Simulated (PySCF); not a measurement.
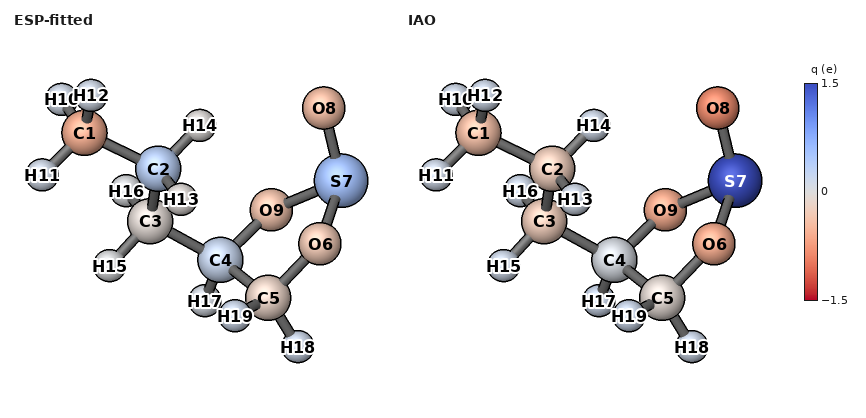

Atomic charges of one calculation by 2 schemes, on one colour scale. The computed structure is the end point of a PBE0-D3(BJ)/def2-SVP optimisation. No frequency run is at hand to confirm it as a minimum. Level of theory: PBE0/pcSseg-1 in acetone (IEF-PCM) (PySCF 2.14.0).

Question: Which scheme gives the most polar picture (largest mean size of the charges)?

Answer: The IAO charges are the largest in size here.

Question: On which atom do the schemes disagree most?

Answer: On S7 (from 0.54 to 1.48 e).

List the charges (e), one line for each set of equivalent atoms.

```json
{"atom": "C1", "ESP-fitted": "−0.56", "IAO": "−0.41"}
{"atom": "C2", "ESP-fitted": "0.35", "IAO": "−0.26"}
{"atom": "C3", "ESP-fitted": "−0.07", "IAO": "−0.27"}
{"atom": "C4", "ESP-fitted": "0.22", "IAO": "0.06"}
{"atom": "C5", "ESP-fitted": "−0.17", "IAO": "−0.08"}
{"atom": "O6", "ESP-fitted": "−0.30", "IAO": "−0.58"}
{"atom": "S7", "ESP-fitted": "0.54", "IAO": "1.48"}
{"atom": "O8", "ESP-fitted": "−0.41", "IAO": "−0.83"}
{"atom": "O9", "ESP-fitted": "−0.36", "IAO": "−0.58"}
{"atom": "H10", "ESP-fitted": "0.13", "IAO": "0.13"}
{"atom": "H11", "ESP-fitted": "0.13", "IAO": "0.13"}
{"atom": "H12", "ESP-fitted": "0.12", "IAO": "0.14"}
{"atom": "H13", "ESP-fitted": "−0.04", "IAO": "0.13"}
{"atom": "H14", "ESP-fitted": "−0.03", "IAO": "0.14"}
{"atom": "H15", "ESP-fitted": "0.02", "IAO": "0.14"}
{"atom": "H16", "ESP-fitted": "0.03", "IAO": "0.14"}
{"atom": "H17", "ESP-fitted": "0.07", "IAO": "0.17"}
{"atom": "H18", "ESP-fitted": "0.15", "IAO": "0.15"}
{"atom": "H19", "ESP-fitted": "0.16", "IAO": "0.17"}
```

The PBE0/pcSseg-1 NMR shielding run behind this (19 atoms in its input) took 58 s of wall time on one thread (processor not recorded).
